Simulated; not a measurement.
The system is linear Pt chain.

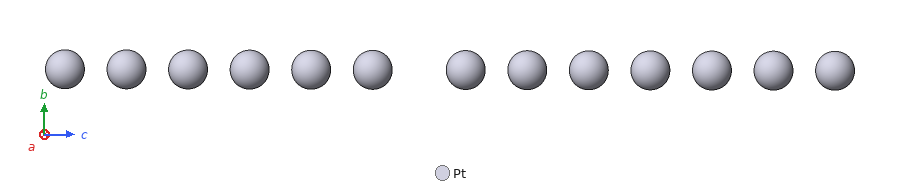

The structure (platinum light grey). Some periodic images of atoms are drawn too.

The cell holds 12 atoms: 12 Pt. Cell: a = 7.500 Å, b = 7.500 Å, c = 29.418 Å, α = 90.0°, β = 90.0°, γ = 90.0°. Vacuum lies along a and b. The structure's axis is c.

```xyz
12
Lattice="7.5000 0.0000 0.0000 0.0000 7.5000 0.0000 0.0000 0.0000 29.4182" Properties=species:S:1:pos:R:3
Pt    3.7500    3.7500    0.0000
Pt    3.7500    3.7500    2.3515
Pt    3.7500    3.7500    4.7030
Pt    3.7500    3.7500    7.0545
Pt    3.7500    3.7500    9.4061
Pt    3.7500    3.7500   11.7576
Pt    3.7500    3.7500   15.3091
Pt    3.7500    3.7500   17.6606
Pt    3.7500    3.7500   20.0121
Pt    3.7500    3.7500   22.3636
Pt    3.7500    3.7500   24.7152
Pt    3.7500    3.7500   27.0667
```

Method: DFT PBE, plane waves, PAW; transmission of a junction in a chain. Settings: stretch of the bond 1.2 Å, cutoff 420 eV, 1×1×5 k-mesh, smearing width 0.05 eV, PAW set soft 2. Spin-orbit coupling is left out.

Q: Predict the transmission against energy.

Each channel passes at most one electron wave, so a value between whole numbers means that at least one channel is partly reflected. At the Fermi level the transmission is 1.09.

Table of transmission, one spin by energy, zero at the Fermi level:

| energy (eV) | transmission, one spin |
| --- | --- |
| -2.0000 | 0.213 |
| -1.7550 | 0.315 |
| -1.5100 | 0.366 |
| -1.2650 | 0.463 |
| -0.9850 | 0.517 |
| -0.7400 | 0.591 |
| -0.4950 | 0.750 |
| -0.2500 | 0.924 |
| -0.0050 | 1.08 |
| 0.1000 | 1.11 |
| 0.2400 | 1.05 |
| 0.4850 | 0.929 |
| 0.7650 | 0.761 |
| 1.0100 | 0.705 |
| 1.2550 | 0.721 |
| 1.5000 | 0.743 |
| 1.7450 | 0.769 |

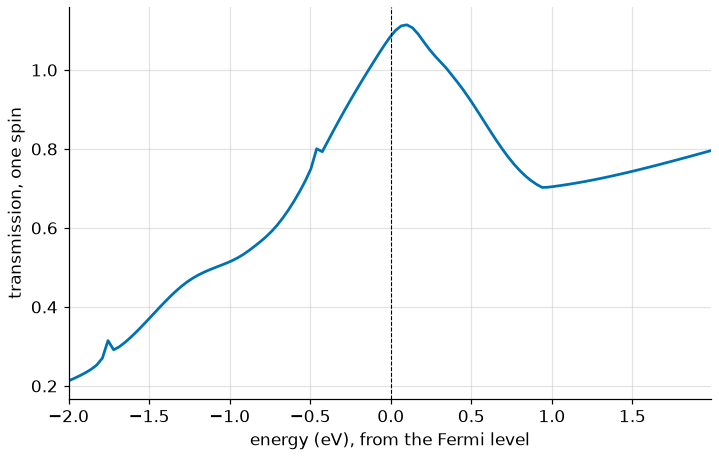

Transmission, one spin, plotted against energy.

Measured cost: 33 s on 4 threads of Intel Xeon Platinum 8488C (Sapphire Rapids), shared host (SCF, transmission and DOS, PBE, Pt, 12 atoms, k-mesh 1×1×5, cutoff 420 eV).

[Logs are printed without paths, hosts, clocks, repeated set-up lines and the standing remarks that a program may print on its own settings, such as how far it seeks lower states.]

[Hosts, paths, dates, database ids (printed as entryN), source tags and the programs' standing remarks are cut or masked in the printed files.]
